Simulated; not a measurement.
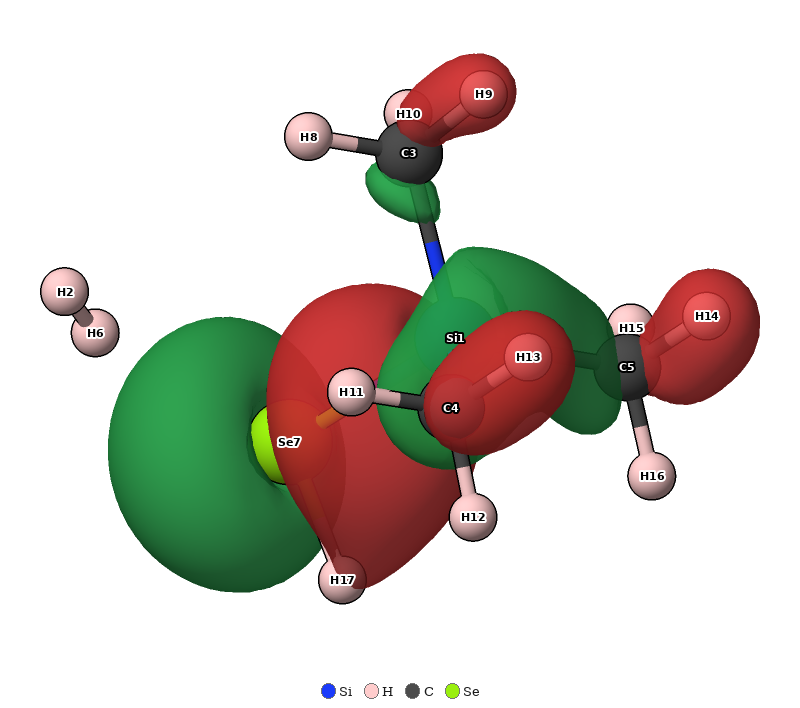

Figure 1: C$_{3}$H$_{10}$SeSi···H$_{2}$. The HOMO−1 at ±0.1 Å⁻³ᐟ² (green and red are the two phases), seen at a tilt.

The product side of a reaction path; geometry: PBE0-D4/def2-TZVP.

These are results of RKS PBE0-D4/def2-TZVPP, not measurements.

```yaml
atoms:
  - { symbol: Si, position_ang: [-0.1223, 0.2220, -0.3112] }
  - { symbol: H, position_ang: [-0.4086, -1.7032, 3.4272] }
  - { symbol: C, position_ang: [0.4835, 1.3921, 1.0129] }
  - { symbol: C, position_ang: [0.8553, -1.3703, -0.3068] }
  - { symbol: C, position_ang: [-0.0501, 1.0196, -1.9995] }
  - { symbol: H, position_ang: [-0.8741, -1.5504, 2.8618] }
  - { symbol: Se, position_ang: [-2.3112, -0.2030, 0.2634] }
  - { symbol: H, position_ang: [0.4341, 0.9290, 2.0008] }
  - { symbol: H, position_ang: [1.5241, 1.6692, 0.8206] }
  - { symbol: H, position_ang: [-0.1102, 2.3088, 1.0340] }
  - { symbol: H, position_ang: [0.8163, -1.8501, 0.6730] }
  - { symbol: H, position_ang: [0.4634, -2.0746, -1.0444] }
  - { symbol: H, position_ang: [1.9033, -1.1737, -0.5535] }
  - { symbol: H, position_ang: [0.9851, 1.2495, -2.2704] }
  - { symbol: H, position_ang: [-0.6251, 1.9478, -2.0165] }
  - { symbol: H, position_ang: [-0.4592, 0.3560, -2.7650] }
  - { symbol: H, position_ang: [-2.5043, -1.1687, -0.8265] }
```

> What is the character of this orbital?

It lies mainly on Se7 (about 60 %) and Si1 (about 15 %). Its energy is −8.22 eV.

The PBE0-D4/def2-TZVPP run behind this (17 atoms in its input) took 6 s on one NVIDIA H100 GPU, with 5 threads of AMD EPYC 7R13. The command was `dft run in.yaml --threads 5 --pin off --events-out ev --progress --plain --max-ram 66560MiB --backend cuda --devices 0, --max-vram 37GiB`. The host and GPU were shared with other jobs. The program was a development build.
